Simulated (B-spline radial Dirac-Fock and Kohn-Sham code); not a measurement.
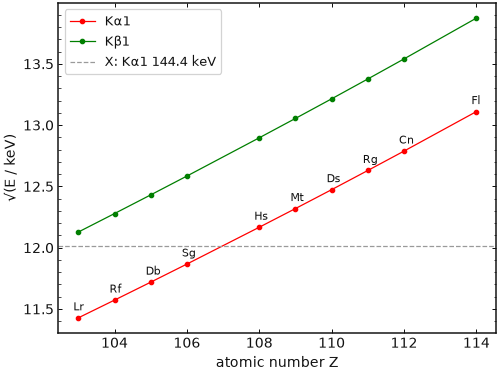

A Moseley plot: square roots of X-ray line energies of free neutral atoms against atomic number. Level of theory: Dirac–Fock ΔSCF (average of configuration, Fermi nucleus, Breit and QED terms, no correlation); calculated with a radial B-spline solver.

> The dashed line marks the Kα1 energy of an element X that is left out of the plot. Which element is it?

Bohrium, Z = 107: Kα1 = 144.4 keV falls between Sg (140.8 keV) and Hs (148.0 keV), and √E is nearly linear in Z.
